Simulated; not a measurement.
Run report: C2H5AlCl, geometry relaxation

System: C2H5AlCl, multiplicity 2.
Method: B3LYP/def2-SVP, UKS.

Figures and captions count atoms from 1; the log counts them from 0 in places.

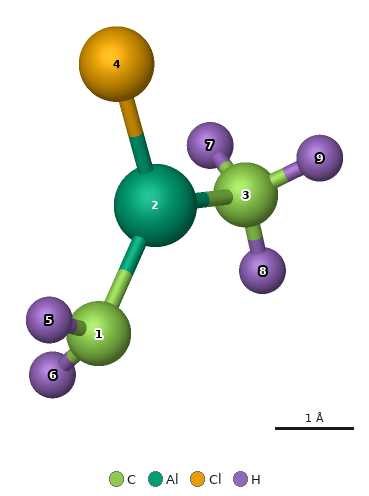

Figure 1. The structure as given in the input (ball-and-stick view, seen at a tilt; atoms are numbered from 1 in the order of the input). Sticks mark near contacts. Bond lengths as drawn: Al–C 1.94 Å, Al–Cl 2.11 Å and C–H 1.09 to 1.10 Å.

Key numbers:

```tsv
quantity	value
outcome	converged
total energy	−781.634074 hartree
basis functions	89
largest force	0.007 eV/Å
⟨S²⟩	0.753
SCF solution under orbital rotations	stable
dipole moment	2.01 D
hardware	1 thread of Arm Neoverse V2, 24 GiB of memory available, shared host
wall time	48 s
peak memory	0.24 GiB
```

Input:
```yaml
crystal:
  periodic: [false, false, false]
  atoms:
    - {symbol: C, position_ang: [-0.517700, 1.358200, -0.989200]}
    - {symbol: Al, position_ang: [-0.252300, -0.446600, -0.322400]}
    - {symbol: C, position_ang: [0.742200, -0.932200, 1.273500]}
    - {symbol: Cl, position_ang: [-1.112300, -2.038200, -1.415400]}
    - {symbol: H, position_ang: [-1.121400, 1.383800, -1.898300]}
    - {symbol: H, position_ang: [-1.010200, 1.981400, -0.235400]}
    - {symbol: H, position_ang: [0.102400, -1.471200, 1.979300]}
    - {symbol: H, position_ang: [1.158700, -0.063300, 1.788800]}
    - {symbol: H, position_ang: [1.566900, -1.607500, 1.025200]}
basis:
  gaussian: {orbitals: def2-SVP}
magnetization: {spin_polarized: true, initial_magnetization: 1}
hamiltonian: {xc: {name: B3LYP}}
relax: {}
```

Command:
```bash
dft run job.yaml --threads 1 --pin off --max-ram 3480MiB --events-out events.jsonl --progress --plain --runs-dir runs
```

What the program printed:
```
The last accepted step is kept in runs//last_step.txt (removed where the run ends without a failure and the disk answers)
Functional definition: B3LYP
  name "B3LYP"
  parameter a0 = 0.2
  parameter ax = 0.72
  parameter ac = 0.81
  exchange = (1 - a0 - ax)*slater_x + ax*b88_x + a0*exact_x
  correlation = (1 - ac)*vwn_rpa_c + ac*lyp_c
942 factors; integrals over basis functions are off by at most 3.0e-4 eV
mean field evaluation 1: about -21259.6980 eV, gradient 4.2e1 eV
mean field evaluation 2: about -21254.4198 eV, gradient 4.9e1 eV
mean field evaluation 4: about -21268.9329 eV, gradient 1.9e0 eV
mean field evaluation 8: about -21268.9601 eV, gradient 1.3e-1 eV
mean field evaluation 16: about -21268.9603 eV, gradient 1.8e-4 eV
mean field -21268.96029958 eV, -781.6198743907 hartree, gradient 4.7e-5 eV, S^2 0.753196; 0 other end points of the search recorded, 0 dependent functions left out
the calculation of the forces begins
reference -21268.96054385 eV, -781.6198833672 hartree; 24, 23 occupied and 65, 66 virtual orbitals, 942 factors
relax step   1: F+E_penalty+E_count = -21268.96029958 eV  Δ(F+E_penalty+E_count) = +0.000e0 eV  max|allowed force component| = 1.158e0 eV/Å  Δτ_max = 0.0000 Å  (30 SCF iters, accepted)
these checks for a lower state are left out or cut short: starts, cluster_reference, orbital_swaps, neighbouring_geometries, increment
942 factors; integrals over basis functions are off by at most 3.1e-4 eV
mean field -21269.18574234 eV, -781.6281592590 hartree, gradient 2.0e-5 eV, S^2 0.753284; 0 other end points of the search recorded, 0 dependent functions left out
the calculation of the forces begins
reference -21269.18599039 eV, -781.6281683748 hartree; 24, 23 occupied and 65, 66 virtual orbitals, 942 factors
relax step   2: F+E_penalty+E_count = -21269.18574234 eV  Δ(F+E_penalty+E_count) = -2.254e-1 eV  max|allowed force component| = 1.401e0 eV/Å  Δτ_max = 0.1938 Å  (31 SCF iters, accepted)
these checks for a lower state are left out or cut short: starts, cluster_reference, orbital_swaps, neighbouring_geometries, increment
942 factors; integrals over basis functions are off by at most 3.2e-4 eV
mean field evaluation 32: about -21269.2839 eV, gradient 1.4e-5 eV
mean field -21269.28387741 eV, -781.6317656564 hartree, gradient 1.5e-5 eV, S^2 0.753009; 0 other end points of the search recorded, 0 dependent functions left out
the calculation of the forces begins
reference -21269.28412479 eV, -781.6317747473 hartree; 24, 23 occupied and 65, 66 virtual orbitals, 942 factors
relax step   3: F+E_penalty+E_count = -21269.28387741 eV  Δ(F+E_penalty+E_count) = -9.814e-2 eV  max|allowed force component| = 1.115e0 eV/Å  Δτ_max = 0.1226 Å  (30 SCF iters, accepted)
these checks for a lower state are left out or cut short: starts, cluster_reference, orbital_swaps, neighbouring_geometries, increment
942 factors; integrals over basis functions are off by at most 3.3e-4 eV
mean field -21269.32566217 eV, -781.6333012181 hartree, gradient 2.2e-5 eV, S^2 0.752737; 0 other end points of the search recorded, 0 dependent functions left out
the calculation of the forces begins
reference -21269.32590837 eV, -781.6333102657 hartree; 24, 23 occupied and 65, 66 virtual orbitals, 942 factors
relax step   4: F+E_penalty+E_count = -21269.32566217 eV  Δ(F+E_penalty+E_count) = -4.178e-2 eV  max|allowed force component| = 3.049e-1 eV/Å  Δτ_max = 0.2000 Å  (31 SCF iters, accepted)
these checks for a lower state are left out or cut short: starts, cluster_reference, orbital_swaps, neighbouring_geometries, increment
942 factors; integrals over basis functions are off by at most 3.2e-4 eV
mean field -21269.34489148 eV, -781.6340078820 hartree, gradient 1.2e-5 eV, S^2 0.752744; 0 other end points of the search recorded, 0 dependent functions left out
the calculation of the forces begins
reference -21269.34513973 eV, -781.6340170051 hartree; 24, 23 occupied and 65, 66 virtual orbitals, 942 factors
relax step   5: F+E_penalty+E_count = -21269.34489148 eV  Δ(F+E_penalty+E_count) = -1.923e-2 eV  max|allowed force component| = 5.105e-2 eV/Å  Δτ_max = 0.1413 Å  (31 SCF iters, accepted)
these checks for a lower state are left out or cut short: starts, cluster_reference, orbital_swaps, neighbouring_geometries, increment
942 factors; integrals over basis functions are off by at most 3.2e-4 eV
mean field -21269.34580962 eV, -781.6340416230 hartree, gradient 7.1e-5 eV, S^2 0.752753; 0 other end points of the search recorded, 0 dependent functions left out
the calculation of the forces begins
reference -21269.34605836 eV, -781.6340507643 hartree; 24, 23 occupied and 65, 66 virtual orbitals, 942 factors
relax step   6: F+E_penalty+E_count = -21269.34580962 eV  Δ(F+E_penalty+E_count) = -9.181e-4 eV  max|allowed force component| = 8.052e-2 eV/Å  Δτ_max = 0.0724 Å  (27 SCF iters, accepted)
these checks for a lower state are left out or cut short: starts, cluster_reference, orbital_swaps, neighbouring_geometries, increment
942 factors; integrals over basis functions are off by at most 3.2e-4 eV
mean field -21269.34598550 eV, -781.6340480867 hartree, gradient 1.2e-5 eV, S^2 0.752732; 0 other end points of the search recorded, 0 dependent functions left out
the calculation of the forces begins
reference -21269.34623410 eV, -781.6340572224 hartree; 24, 23 occupied and 65, 66 virtual orbitals, 942 factors
relax step   7: F+E_penalty+E_count = -21269.34598550 eV  Δ(F+E_penalty+E_count) = -1.759e-4 eV  max|allowed force component| = 7.037e-2 eV/Å  Δτ_max = 0.0174 Å  (27 SCF iters, accepted)
these checks for a lower state are left out or cut short: starts, cluster_reference, orbital_swaps, neighbouring_geometries, increment
942 factors; integrals over basis functions are off by at most 3.2e-4 eV
mean field evaluation 64: about -21269.3464 eV, gradient 7.5e-6 eV
mean field -21269.34643955 eV, -781.6340647725 hartree, gradient 7.5e-6 eV, S^2 0.752738; 0 other end points of the search recorded, 0 dependent functions left out
the calculation of the forces begins
reference -21269.34668821 eV, -781.6340739109 hartree; 24, 23 occupied and 65, 66 virtual orbitals, 942 factors
relax step   8: F+E_penalty+E_count = -21269.34643955 eV  Δ(F+E_penalty+E_count) = -4.540e-4 eV  max|allowed force component| = 4.799e-3 eV/Å  Δτ_max = 0.0114 Å  (26 SCF iters, accepted)
```

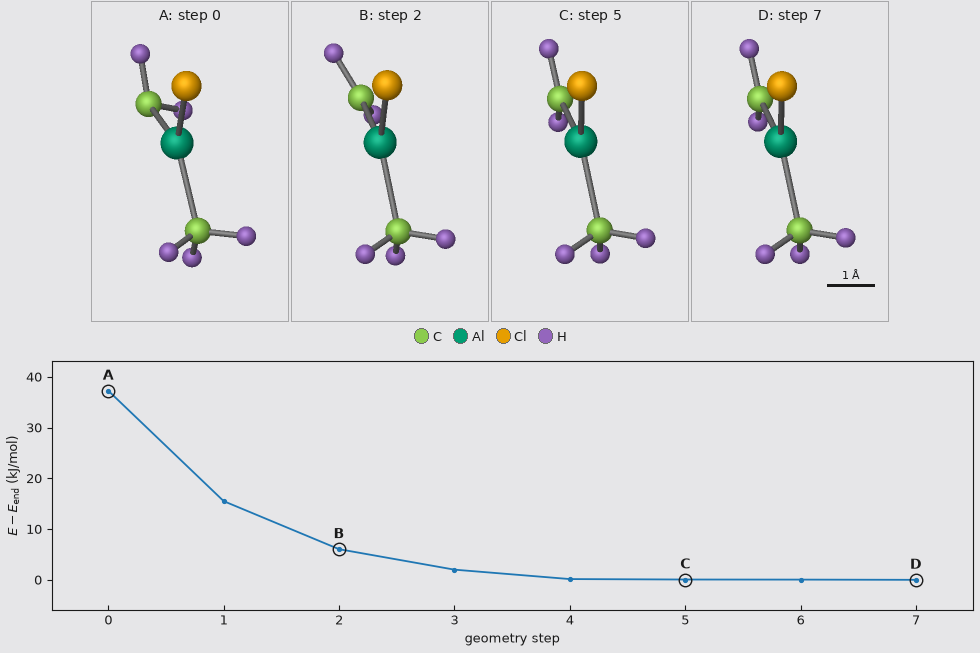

Figure 2. Frames of the relaxation (ball-and-stick view, seen at an oblique angle) above the curves, on which the letters mark them (the first geometry is step 0 here and step 1 in the log).

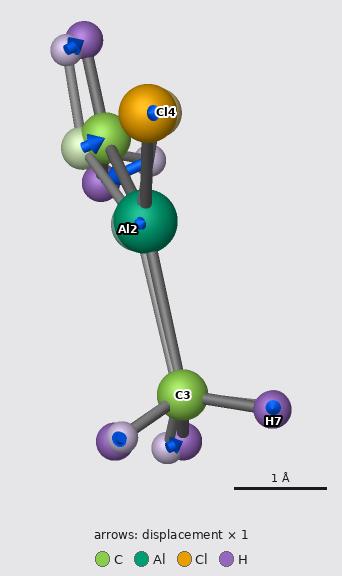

Figure 3. Start (faint) and end (solid) with the displacements as blue arrows, at true length (ball-and-stick view, seen at an oblique angle). The two geometries are laid on each other by the best rigid fit. Over 7 geometry steps the energy falls by 37.3 kJ/mol. Largest force component: 1.2 eV/Å at the start, 0.0048 eV/Å at the end. The largest move after the best rigid fit is that of H6, 0.60 Å. Largest moves by element: H 0.60 Å, C 0.28 Å, Cl 0.16 Å, Al 0.11 Å. Among the contacts that change: C1–Al2 1.942 → 1.926 Å, Al2–Cl4 2.114 → 2.127 Å, Al2–C3 1.942 → 1.950 Å, C1–H5 1.092 → 1.099 Å. Among the angles that change: Al2–C1–H6 110.7° → 123.9°, Al2–C1–H5 112.5° → 124.0°, H5–C1–H6 108.1° → 112.0°. (Atoms are counted from 1 in the order of the input.)

```
942 factors; integrals over basis functions are off by at most 3.2e-4 eV
mean field -21269.34643955 eV, -781.6340647725 hartree, gradient 7.5e-6 eV, S^2 0.752738; 1 other end points of the search recorded, 0 dependent functions left out
the calculation of the forces begins
reference -21269.34668821 eV, -781.6340739109 hartree; 24, 23 occupied and 65, 66 virtual orbitals, 942 factors
Total energy: -21269.34668821 eV, -781.6340739109 hartree
Atom 0 at    -0.764765     1.246355    -0.918341 Å, force    -0.002720    -0.003972    -0.004799 eV/Å
Atom 1 at    -0.322386    -0.527171    -0.310163 Å, force     0.000556     0.000358     0.000724 eV/Å
Atom 2 at     0.707749    -0.935639     1.294896 Å, force     0.000821    -0.000768    -0.001775 eV/Å
Atom 3 at    -1.020409    -2.142226    -1.505407 Å, force     0.000622     0.002191     0.001062 eV/Å
Atom 4 at    -1.342349     1.457756    -1.828925 Å, force     0.001548    -0.000410     0.003193 eV/Å
Atom 5 at    -0.468489     2.166661    -0.394887 Å, force     0.000681     0.002393     0.001425 eV/Å
Atom 6 at     0.146395    -1.607042     1.967348 Å, force     0.000055     0.001063    -0.000157 eV/Å
Atom 7 at     0.977663    -0.031579     1.864967 Å, force    -0.000988    -0.000611    -0.000550 eV/Å
Atom 8 at     1.642891    -1.462716     1.036612 Å, force    -0.000574    -0.000244     0.000878 eV/Å
Dipole moment:     0.125833     0.334580     0.216680 e Å
```

Trajectory as extended XYZ (Å, eV, eV/Å), 8 frames, from step=1 to step=8:
```
9
Properties=species:S:1:pos:R:3:forces:R:3 step=1 energy=-21268.96030
C    -0.5177    1.3582   -0.9892   -1.0196  -1.1584   0.4369
Al   -0.2523   -0.4466   -0.3224    0.6438   0.1692  -0.0014
C     0.7422   -0.9322    1.2735   -0.1970   0.0838  -0.1068
Cl   -1.1123   -2.0382   -1.4154   -0.1465  -0.1169  -0.1673
H    -1.1214    1.3838   -1.8983    0.2060   0.4385  -0.5877
H    -1.0102    1.9814   -0.2354    0.3043   0.6862   0.1383
H     0.1024   -1.4712    1.9793   -0.1600  -0.1626   0.2275
H     1.1587   -0.0633    1.7888    0.1297   0.2493   0.1531
H     1.5669   -1.6075    1.0252    0.2394  -0.1891  -0.0927
9
Properties=species:S:1:pos:R:3:forces:R:3 step=2 energy=-21269.18574
C    -0.6821    1.2592   -0.9620   -1.1791   1.4012   0.0190
Al   -0.2434   -0.5221   -0.3147   -0.2214   0.3541  -0.1254
C     0.7542   -0.9551    1.2992    0.0498   0.0299  -0.0931
Cl   -1.1191   -2.0962   -1.4404    0.0690  -0.0885  -0.0403
H    -1.1086    1.5133   -1.9911    0.6373  -0.4284   1.0464
H    -0.9316    2.1447   -0.2558    0.6092  -1.2345  -0.8935
H     0.1352   -1.5220    2.0124   -0.0479  -0.0304   0.0284
H     1.1381   -0.0600    1.8114    0.0189   0.0346   0.0289
H     1.6136   -1.5975    1.0471    0.0641  -0.0378   0.0296
9
Properties=species:S:1:pos:R:3:forces:R:3 step=3 energy=-21269.28388
C    -0.7931    1.2343   -0.9250    0.0097   1.1150   0.0121
Al   -0.3028   -0.5332   -0.3039   -0.2646   0.1483  -0.0787
C     0.7433   -0.9461    1.2878    0.0838  -0.0039  -0.0116
Cl   -1.1229   -2.1356   -1.4378    0.0783  -0.0377  -0.0136
H    -1.0404    1.5177   -1.9819    0.0858  -0.3144   0.6582
H    -0.8107    2.1614   -0.2673    0.0552  -0.9320  -0.5681
H     0.1638   -1.5674    1.9939    0.0153   0.0264  -0.0277
H     1.0743   -0.0377    1.8188   -0.0095  -0.0357   0.0005
H     1.6448   -1.5290    1.0215   -0.0539   0.0340   0.0288
9
Properties=species:S:1:pos:R:3:forces:R:3 step=4 energy=-21269.32566
C    -0.7428    1.2271   -0.8912   -0.2455   0.3049  -0.2286
Al   -0.3832   -0.5522   -0.2905    0.2260  -0.0152  -0.0172
C     0.7093   -0.9162    1.2723   -0.0154  -0.2001   0.1745
Cl   -1.0850   -2.1580   -1.4899   -0.0310  -0.0159   0.0130
H    -1.1389    1.4537   -1.8958    0.0330   0.0225   0.1358
H    -0.6127    2.1400   -0.2855    0.0374  -0.1260  -0.0725
H     0.1758   -1.5851    1.9713    0.0609   0.0137   0.0364
H     0.9931   -0.0041    1.8227   -0.0362   0.0100  -0.0271
H     1.6406   -1.4409    0.9927   -0.0292   0.0061  -0.0144
9
Properties=species:S:1:pos:R:3:forces:R:3 step=5 energy=-21269.34489
C    -0.7675    1.2433   -0.9189    0.0342  -0.0199   0.0511
Al   -0.3288   -0.5304   -0.3046   -0.0179   0.0146  -0.0366
C     0.7137   -0.9358    1.2937   -0.0072  -0.0206   0.0086
Cl   -1.0474   -2.1333   -1.5046    0.0151  -0.0131   0.0147
H    -1.2773    1.4586   -1.8677   -0.0155   0.0068   0.0041
H    -0.5307    2.1575   -0.3554   -0.0027   0.0100  -0.0258
H     0.1598   -1.5981    1.9813   -0.0139   0.0031  -0.0111
H     0.9910   -0.0262    1.8516    0.0165  -0.0081  -0.0061
H     1.6435   -1.4711    1.0307   -0.0085   0.0271   0.0012
9
Properties=species:S:1:pos:R:3:forces:R:3 step=6 energy=-21269.34581
C    -0.7663    1.2463   -0.9193    0.0308   0.0322   0.0378
Al   -0.3267   -0.5283   -0.3084   -0.0057  -0.0079  -0.0142
C     0.7076   -0.9364    1.2951   -0.0063   0.0012   0.0103
Cl   -1.0270   -2.1399   -1.5081    0.0041   0.0034   0.0096
H    -1.3363    1.4558   -1.8367    0.0292   0.0222   0.0579
H    -0.4659    2.1638   -0.3869   -0.0509  -0.0626  -0.0805
H     0.1546   -1.6106    1.9721   -0.0066   0.0070  -0.0175
H     0.9705   -0.0286    1.8633    0.0132  -0.0137  -0.0056
H     1.6459   -1.4579    1.0351   -0.0079   0.0182   0.0023
9
Properties=species:S:1:pos:R:3:forces:R:3 step=7 energy=-21269.34599
C    -0.7642    1.2453   -0.9179   -0.0247   0.0704  -0.0377
Al   -0.3234   -0.5251   -0.3080    0.0035  -0.0343  -0.0055
C     0.7070   -0.9347    1.2947    0.0054   0.0019  -0.0049
Cl   -1.0176   -2.1480   -1.4960   -0.0012   0.0158   0.0010
H    -1.3395    1.4623   -1.8285   -0.0068  -0.0313  -0.0100
H    -0.4698    2.1686   -0.3989    0.0182  -0.0096   0.0302
H     0.1430   -1.6108    1.9602    0.0216  -0.0024   0.0094
H     0.9783   -0.0350    1.8705   -0.0106   0.0051   0.0042
H     1.6424   -1.4581    1.0300   -0.0054  -0.0157   0.0133
9
Properties=species:S:1:pos:R:3:forces:R:3 step=8 energy=-21269.34644
C    -0.7648    1.2464   -0.9183   -0.0027  -0.0040  -0.0048
Al   -0.3224   -0.5272   -0.3102    0.0006   0.0004   0.0007
C     0.7077   -0.9356    1.2949    0.0008  -0.0008  -0.0018
Cl   -1.0204   -2.1422   -1.5054    0.0006   0.0022   0.0011
H    -1.3423    1.4578   -1.8289    0.0015  -0.0004   0.0032
H    -0.4685    2.1667   -0.3949    0.0007   0.0024   0.0014
H     0.1464   -1.6070    1.9673    0.0001   0.0011  -0.0002
H     0.9777   -0.0316    1.8650   -0.0010  -0.0006  -0.0006
H     1.6429   -1.4627    1.0366   -0.0006  -0.0002   0.0009
```

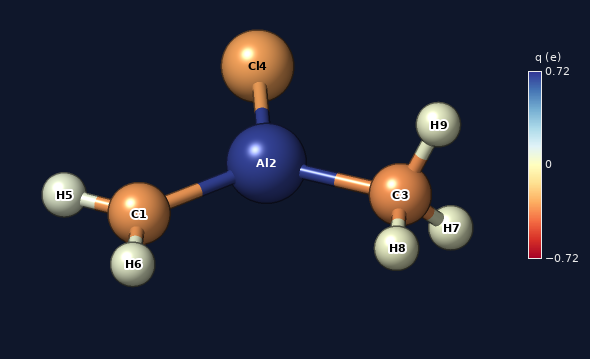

Figure 4. Mulliken charges, as the colour of each atom (ball-and-stick view, seen at a tilt; atoms are numbered from 1 in the order of the input). By element: C −0.34 to −0.32, Al +0.68, Cl −0.30 and H +0.04 to +0.07 e.
